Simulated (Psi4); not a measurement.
## Polarizability calculation, with input and output: AlH2O2

The run: polarizability calculation of AlH2O2, multiplicity 2. Method and program: HF/6-31G, UHF (Psi4 1.11).

The geometry comes from this level: PBE0-D4/def2-TZVP.

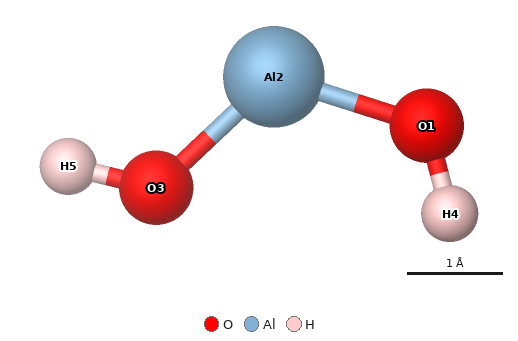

The structure as given in the input (ball-and-stick view, seen on its broad side; atoms are numbered from 1 in the order of the input). Sticks mark near contacts.

The input (input.inp)
```
memory 1.6 GB

molecule geom {
  0 2
  O     -1.573500    -0.324600    -0.237500
  Al     0.018500    -0.825100     0.065000
  O      1.249400     0.348300     0.160000
  H     -1.809700     0.595800    -0.359200
  H      2.165100     0.131800     0.330400
  units angstrom
  symmetry c1
}

set {
  basis     6-31G
  reference uhf
  puream    true
  scf_type  pk
  maxiter   150
}

result, w = properties("hf", properties=['dipole_polarizabilities'], return_wfn=True)
print_variables()
```

Hardware: 1 thread of Intel Xeon (Granite Rapids), 128 GiB of memory available, shared host.

Run as:
```bash
psi4 input.inp input.out -n 1
```

Output
```
Psi4 1.11 release

   => Loading Basis Set <=

    Name: 6-31G
    Role: ORBITAL
    Keyword: BASIS

         ---------------------------------------------------------
                                   SCF
                              UHF Reference
                        1 Threads,   1525 MiB Core
         ---------------------------------------------------------

  ==> Geometry <==

    Molecular point group: c1
    Full point group: C1

    Geometry (in Angstrom), charge = 0, multiplicity = 2:

       Center              X                  Y                   Z               Mass
    ------------   -----------------  -----------------  -----------------  -----------------
         O           -1.502556830410     0.022196666282    -0.245455279299    15.994914619570
         AL           0.089443169590    -0.478303333718     0.057044720701    26.981538530000
         O            1.320343169590     0.695096666282     0.152044720701    15.994914619570
         H           -1.738756830410     0.942596666282    -0.367155279299     1.007825032230
         H            2.236043169590     0.478596666282     0.322444720701     1.007825032230

  Running in c1 symmetry.

  Rotational constants: A =      1.33435  B =      0.22076  C =      0.18942 [cm^-1]
  Rotational constants: A =  40002.84079  B =   6618.33676  C =   5678.79953 [MHz]
  Nuclear repulsion =   93.602370597255344

  Charge       = 0
  Multiplicity = 2
  Electrons    = 31
  Nalpha       = 16
  Nbeta        = 15

  ==> Algorithm <==

  SCF Algorithm Type is PK.
  DIIS enabled.
  MOM disabled.
  Fractional occupation disabled.
  Guess Type is SAD.
  Energy threshold   = 1.00e-06
  Density threshold  = 1.00e-06
  Integral threshold = 1.00e-12

  ==> Primary Basis <==

  Basis Set: 6-31G
    Blend: 6-31G
    Number of shells: 21
    Number of basis functions: 35
    Number of Cartesian functions: 35
    Spherical Harmonics?: true
    Max angular momentum: 1

  ==> Integral Setup <==

  Using in-core PK algorithm.
   Calculation information:
      Number of atoms:                   5
      Number of AO shells:              21
      Number of primitives:             62
      Number of atomic orbitals:        35
      Number of basis functions:        35

      Integral cutoff                 1.00e-12
      Number of threads:                 1

  Performing in-core PK
  Using 397530 doubles for integral storage.
  We computed 24864 shell quartets total.
  Whereas there are 26796 unique shell quartets.

  ==> DiskJK: Disk-Based J/K Matrices <==

    J tasked:                  Yes
    K tasked:                  Yes
    wK tasked:                  No
    Memory [MiB]:             1144
    Schwarz Cutoff:          1E-12

  Minimum eigenvalue in the overlap matrix is 5.5065988471E-02.
  Reciprocal condition number of the overlap matrix is 1.5028849689E-02.
    Using symmetric orthogonalization.

  ==> Pre-Iterations <==

  SCF Guess: Superposition of Atomic Densities via on-the-fly atomic UHF (no occupation information).

   -------------------------
    Irrep   Nso     Nmo
   -------------------------
     A         35      35
   -------------------------
    Total      35      35
   -------------------------

  ==> Iterations <==

                        Total Energy        Delta E     RMS |[F,P]|

   @UHF iter SAD:  -391.65097864693820   -3.91651e+02   0.00000e+00
   @UHF iter   1:  -392.59613048738737   -9.45152e-01   1.92723e-02 DIIS/ADIIS
   @UHF iter   2:  -392.70948379429137   -1.13353e-01   1.33348e-02 DIIS/ADIIS
   @UHF iter   3:  -392.78892906804174   -7.94453e-02   1.04730e-03 DIIS/ADIIS
   @UHF iter   4:  -392.79013102341167   -1.20196e-03   1.65188e-04 DIIS/ADIIS
   @UHF iter   5:  -392.79020170240494   -7.06790e-05   5.62451e-05 DIIS
   @UHF iter   6:  -392.79020651376993   -4.81136e-06   2.81559e-05 DIIS
   @UHF iter   7:  -392.79020748558037   -9.71810e-07   8.91023e-06 DIIS
   @UHF iter   8:  -392.79020765818768   -1.72607e-07   3.79835e-06 DIIS
   @UHF iter   9:  -392.79020769758893   -3.94012e-08   1.01229e-06 DIIS
   @UHF iter  10:  -392.79020770030655   -2.71763e-09   2.88031e-07 DIIS
  Energy and wave function converged.

  ==> Post-Iterations <==

   @Spin Contamination Metric:   2.844448272E-03
   @S^2 Expected:                7.500000000E-01
   @S^2 Observed:                7.528444483E-01
   @S   Expected:                5.000000000E-01
   @S   Observed:                5.000000000E-01

    Orbital Energies [Eh]
    ---------------------

    Alpha Occupied:

       1A    -58.516320     2A    -20.542214     3A    -20.534642
       4A     -4.943138     5A     -3.257451     6A     -3.253435
       7A     -3.253221     8A     -1.317330     9A     -1.302057
      10A     -0.693912    11A     -0.663027    12A     -0.537142
      13A     -0.505248    14A     -0.503768    15A     -0.476843
      16A     -0.327215

    Alpha Virtual:

      17A      0.068735    18A      0.128499    19A      0.140511
      20A      0.224665    21A      0.297127    22A      0.302797
      23A      0.304814    24A      0.461906    25A      0.474409
      26A      1.178969    27A      1.182274    28A      1.208601
      29A      1.255985    30A      1.265478    31A      1.312658
      32A      1.447271    33A      1.463494    34A      1.693650
      35A      1.802323

    Beta Occupied:

       1A    -58.511219     2A    -20.537872     3A    -20.532859
       4A     -4.932953     5A     -3.250041     6A     -3.248875
       7A     -3.244400     8A     -1.305744     9A     -1.294696
      10A     -0.681135    11A     -0.651706    12A     -0.506368
      13A     -0.503505    14A     -0.496804    15A     -0.479932

    Beta Virtual:

      16A      0.021173    17A      0.104073    18A      0.149254
      19A      0.156609    20A      0.279644    21A      0.305834
      22A      0.316051    23A      0.331887    24A      0.475290
      25A      0.521412    26A      1.183171    27A      1.184442
      28A      1.212891    29A      1.267848    30A      1.271619
      31A      1.315611    32A      1.452753    33A      1.471001
      34A      1.704812    35A      1.808599

    Final Occupation by Irrep:
              A
    DOCC [    15 ]
    SOCC [     1 ]
    NA   [    16 ]
    NB   [    15 ]

  @UHF Final Energy:  -392.79020770030655

   => Energetics <=

    Nuclear Repulsion Energy =             93.6023705972553444
    One-Electron Energy =                -731.9800994578770315
    Two-Electron Energy =                 245.5875211603151058
    Total Energy =                       -392.7902077003066097

  UHF NO Occupations:
  HONO-2 :   14  A 1.9994497
  HONO-1 :   15  A 1.9992515
  HONO-0 :   16  A 1.0000000
  LUNO+0 :   17  A 0.0007485
  LUNO+1 :   18  A 0.0005503
  LUNO+2 :   19  A 0.0000900
  LUNO+3 :   20  A 0.0000132

Computation Completed

Properties will be evaluated at   0.000000,   0.000000,   0.000000 [a0]

Properties computed using the HF density matrix

 Multipole Moments:

 ------------------------------------------------------------------------------------
     Multipole            Electronic (a.u.)      Nuclear  (a.u.)        Total (a.u.)
 ------------------------------------------------------------------------------------

 L = 1.  Multiply by 2.5417464519 to convert [e a0] to [Debye]
 Dipole X            :          0.3725655            0.3823639            0.7549294
 Dipole Y            :         -2.0899196            1.7793598           -0.3105598
 Dipole Z            :          0.2459166           -0.0952680            0.1506486
 Magnitude           :                                                    0.8300969

 ------------------------------------------------------------------------------------

         ---------------------------------------------------------
                       CPSCF Linear Response Solver
         ---------------------------------------------------------

   ==> Requested Responses <==

    Dipole polarizabilities

   ==> Coupled-Perturbed UHF Solver <==

    Maxiter             =         100
    Convergence         =   1.000E-06
    Number of equations =           6
   -----------------------------------------------------
     Iter   Residual RMS      Max RMS  Remain  Time [s]
   -----------------------------------------------------
    Guess      1.779e+00    1.829e+00       3         0
        1      8.105e-01    9.698e-01       3         0
        2      3.194e-01    3.581e-01       3         0
        3      8.865e-02    1.291e-01       3         0
        4      3.019e-02    3.682e-02       3         0
        5      1.426e-02    2.026e-02       3         0
        6      5.013e-03    6.807e-03       3         0
        7      1.661e-03    2.151e-03       3         0
        8      4.583e-04    6.407e-04       3         0
        9      1.280e-04    1.686e-04       3         0
       10      3.436e-05    4.098e-05       3         0
       11      1.017e-05    1.322e-05       3         0
       12      3.610e-06    4.677e-06       3         0
       13      1.189e-06    1.548e-06       2         0
       14      6.395e-07    6.037e-07       0         0
   -----------------------------------------------------

    Solver has converged.

   ==> Response Properties <==

    => Dipole polarizabilities <=

              X          Y          Z
    ----- ---------- ---------- ----------
      X     33.52627    0.57644    0.99064
      Y      0.57644   22.57952    0.49913
      Z      0.99064    0.49913   27.27980

	total time  =          0 seconds =       0.00 minutes

  Variable Map:
  ----------------------------------------------------------------------------
  "CURRENT ENERGY"           =>    -392.790207700307
  "CURRENT REFERENCE ENERGY" =>    -392.790207700307
  "DD SOLVATION ENERGY"      =>       0.000000000000
  "DIPOLE POLARIZABILITY XX" =>      33.526274677723
  "DIPOLE POLARIZABILITY XY" =>       0.576441544497
  "DIPOLE POLARIZABILITY XZ" =>       0.990643914350
  "DIPOLE POLARIZABILITY YX" =>       0.576440748944
  "DIPOLE POLARIZABILITY YY" =>      22.579516937581
  "DIPOLE POLARIZABILITY YZ" =>       0.499132250439
  "DIPOLE POLARIZABILITY ZX" =>       0.990643534387
  "DIPOLE POLARIZABILITY ZY" =>       0.499132074852
  "DIPOLE POLARIZABILITY ZZ" =>      27.279797994701
  "HF KINETIC ENERGY"        =>     392.828441703741
  "HF POTENTIAL ENERGY"      =>    -785.618649404048
  "HF TOTAL ENERGY"          =>    -392.790207700307
  "HF VIRIAL RATIO"          =>       1.999902669971
  "NUCLEAR REPULSION ENERGY" =>      93.602370597255
  "ONE-ELECTRON ENERGY"      =>    -731.980099457877
  "PCM POLARIZATION ENERGY"  =>       0.000000000000
  "PE ENERGY"                =>       0.000000000000
  "SCF ITERATION ENERGY"     =>    -392.790207700307
  "SCF ITERATIONS"           =>      10.000000000000
  "SCF TOTAL ENERGY"         =>    -392.790207700307
  "TWO-ELECTRON ENERGY"      =>     245.587521160315

  Array Variable Map:
  ----------------------------------------------------------------------------
  "HF DIPOLE"                =>       0.754929429959 ... 0.150648603422 1 by 3
  "SCF DIPOLE"               =>       0.754929429959 ... 0.150648603422 1 by 3
  "SCF TOTAL ENERGIES"       =>    -391.650978646938 ... -392.790207700307 1 by 11

    Psi4 run time: 0:00:00.79
```

Summary

| quantity | value |
| --- | --- |
| outcome | converged |
| total energy | −392.790208 hartree |
| basis functions | 35 |
| ⟨S²⟩ | 0.753 |
| dipole moment | 2.11 D |
| wall time | 1.7 s |
| peak memory | 0.19 GiB |
